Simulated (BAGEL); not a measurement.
**HF/cc-pVDZ (density fitting with qzvpp-jkfit) run of C2H2BrCl (1-bromo-1-chloroethene)**

Aim: the energy change on altering one bond length of C2H2BrCl (1-bromo-1-chloroethene) at HF/cc-pVDZ (density fitting with qzvpp-jkfit), from 2 runs. 

The calculation is run with BAGEL 1.2.2.

4 further runs of the same task are left out: 3 that didn't finish, 1 set aside as unsound or not needed.

**1. The structure to begin with**

C2H2BrCl has 6 atoms, charge 0, and is taken as a singlet. SMILES: `C=C(Cl)Br`. The coordinates come from a PBE0-D4/def2-TZVP relaxation.

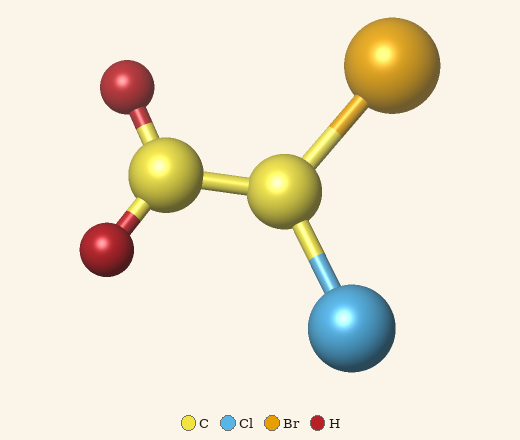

Viewed from a chosen angle; carbon yellow, chlorine blue, bromine amber, hydrogen red.

**2. The energy at HF/cc-pVDZ (density fitting with qzvpp-jkfit)**

File calc.json:

```json
{ "bagel" : [

{
  "title" : "molecule",
  "basis" : "cc-pvdz.json",
  "df_basis" : "qzvpp-jkfit",
  "angstrom" : true,
  "geometry" : [
    { "atom" : "C", "xyz" : [    0.535600,    0.240500,    0.540000 ] },
    { "atom" : "C", "xyz" : [   -0.350100,   -0.135400,   -0.365200 ] },
    { "atom" : "Cl", "xyz" : [   -1.472200,    0.945300,   -1.078100 ] },
    { "atom" : "Br", "xyz" : [   -0.474800,   -1.911600,   -0.973000 ] },
    { "atom" : "H", "xyz" : [    1.226200,   -0.474700,    0.964800 ] },
    { "atom" : "H", "xyz" : [    0.577400,    1.271900,    0.865300 ] }
  ]
},
{ "title" : "hf" },
{ "title" : "print", "file" : "orbitals.molden", "orbitals" : true }

]}
```

The basis set cc-pVDZ is read from a file made from the Basis Set Exchange's data (not shown).

Run with:

```sh
BAGEL_NUM_THREADS=1 BAGEL calc.json > calc.out
```

Log:

```text
* using 1 threads per process

  ===============================================================
  ===============================================================

  *** Geometry ***

  { "atom" : "C", "xyz" : [      1.012137,      0.454479,      1.020452 ] },
  { "atom" : "C", "xyz" : [     -0.661593,     -0.255869,     -0.690128 ] },
  { "atom" : "Cl", "xyz" : [     -2.782055,      1.786358,     -2.037314 ] },
  { "atom" : "Br", "xyz" : [     -0.897242,     -3.612400,     -1.838704 ] },
  { "atom" : "H", "xyz" : [      2.317182,     -0.897053,      1.823208 ] },
  { "atom" : "H", "xyz" : [      1.091128,      2.403543,      1.635180 ] },

  Number of auxiliary basis functions:      580

  Since a DF basis is specified, we compute 2- and 3-index integrals:
    o Being stored without compression. Storage requirement is 0.032 GB

  Number of basis functions:       83
  Number of electrons      :       66

    * METHOD: MOLECULE                             0.36

  *** RHF ***

  === Nuclear Repulsion ===
   294.5317722256

      * DIIS with orbital gradients will be used.

  === RHF iteration (cc-pvdz.json) ===
      0      -3108.65166927          0.01206481           0.11
      1      -3108.72644711          0.00732939           0.11
      2      -3108.75266041          0.00168392           0.11
      3      -3108.75513428          0.00060912           0.11
      4      -3108.75543763          0.00019508           0.10
      5      -3108.75548425          0.00007078           0.11
      6      -3108.75549139          0.00002114           0.11
      7      -3108.75549194          0.00000563           0.11
      8      -3108.75549199          0.00000164           0.11
      9      -3108.75549200          0.00000075           0.11
     10      -3108.75549200          0.00000024           0.11
     11      -3108.75549200          0.00000007           0.11
     12      -3108.75549200          0.00000002           0.11
     13      -3108.75549200          0.00000001           0.11
    * SCF iteration converged.

    * Permanent dipole moment:
           (   -0.428428,    -0.149171,    -0.428782) a.u.

    * METHOD: HF                                   1.78

    * METHOD: PRINT                                0.02

  ===============================================================
```

It took 2.3 s on 1 thread of Arm Neoverse V1, shared host; peak memory 0.15 GiB.

**3. The distorted shape**

File hf.json:

```json
{ "bagel" : [

{
  "title" : "molecule",
  "basis" : "cc-pvdz.json",
  "df_basis" : "qzvpp-jkfit",
  "angstrom" : true,
  "geometry" : [
    { "atom" : "C", "xyz" : [       0.190320,       0.598079,       0.327612 ] },
    { "atom" : "C", "xyz" : [      -0.695380,       0.222179,      -0.577588 ] },
    { "atom" : "Cl", "xyz" : [      -1.817480,       1.302879,      -1.290488 ] },
    { "atom" : "Br", "xyz" : [      -0.820080,      -1.554021,      -1.185388 ] },
    { "atom" : "H", "xyz" : [       1.226200,      -0.474700,       0.964800 ] },
    { "atom" : "H", "xyz" : [       0.232120,       1.629479,       0.652912 ] }
  ]
},

{ "title" : "hf" },

{ "title" : "print", "file" : "orbitals.molden", "orbitals" : true }

]}
```

The basis set cc-pVDZ is read from a file made from the Basis Set Exchange's data (not shown).

Run with:

```sh
BAGEL_NUM_THREADS=1 BAGEL hf.json > hf.out
```

Log:

```text
* using 1 threads per process

  ===============================================================
  ===============================================================

  *** Geometry ***

  { "atom" : "C", "xyz" : [      0.359653,      1.130206,      0.619097 ] },
  { "atom" : "C", "xyz" : [     -1.314078,      0.419857,     -1.091483 ] },
  { "atom" : "Cl", "xyz" : [     -3.434539,      2.462084,     -2.438669 ] },
  { "atom" : "Br", "xyz" : [     -1.549727,     -2.936674,     -2.240059 ] },
  { "atom" : "H", "xyz" : [      2.317182,     -0.897053,      1.823208 ] },
  { "atom" : "H", "xyz" : [      0.438643,      3.079269,      1.233825 ] },

  Number of auxiliary basis functions:      580

  Since a DF basis is specified, we compute 2- and 3-index integrals:
    o Being stored without compression. Storage requirement is 0.032 GB

  Number of basis functions:       83
  Number of electrons      :       66

    * METHOD: MOLECULE                             0.36

  *** RHF ***

  === Nuclear Repulsion ===
   292.5039262405

      * DIIS with orbital gradients will be used.

  === RHF iteration (cc-pvdz.json) ===
      0      -3108.57516616          0.01035690           0.12
      1      -3108.64347882          0.00588160           0.11
      2      -3108.66205566          0.00158637           0.11
      3      -3108.66436132          0.00048419           0.11
      4      -3108.66453993          0.00014632           0.11
      5      -3108.66456393          0.00005806           0.11
      6      -3108.66456836          0.00002224           0.11
      7      -3108.66456898          0.00000585           0.11
      8      -3108.66456903          0.00000216           0.11
      9      -3108.66456903          0.00000119           0.11
     10      -3108.66456903          0.00000035           0.11
     11      -3108.66456903          0.00000010           0.11
     12      -3108.66456903          0.00000004           0.11
     13      -3108.66456903          0.00000001           0.11
     14      -3108.66456903          0.00000000           0.11
    * SCF iteration converged.

    * Permanent dipole moment:
           (   -0.362339,    -0.175997,    -0.376536) a.u.

    * METHOD: HF                                   1.89

    * METHOD: PRINT                                0.02

  ===============================================================
```

Wall time 2.4 s (1 thread of Arm Neoverse V1, shared host); peak memory 0.15 GiB.

**4. Outcome**

At HF/cc-pVDZ (density fitting with qzvpp-jkfit):

| quantity | value |
| --- | --- |
| first shape: total energy | -3108.75549 Eh |
| first shape: dipole moment | 1.59 D |
| first shape: HOMO energy | -9.99 eV |
| first shape: LUMO energy | 3.59 eV |
| first shape: HOMO–LUMO gap | 13.58 eV |
| distorted shape: total energy | -3108.66457 Eh |
| distorted shape: dipole moment | 1.40 D |
| distorted shape: HOMO energy | -10.07 eV |
| distorted shape: LUMO energy | 2.62 eV |
| distorted shape: HOMO–LUMO gap | 12.69 eV |
| energy change with the C1–H5 bond stretched from 1.081 to 1.622 Å | 2.474 eV |

In words: With the C1–H5 bond stretched from 1.081 to 1.622 Å the energy rises by 2.47 eV (57 kcal/mol). The first shape isn't relaxed at this level, so the change isn't measured from a minimum.
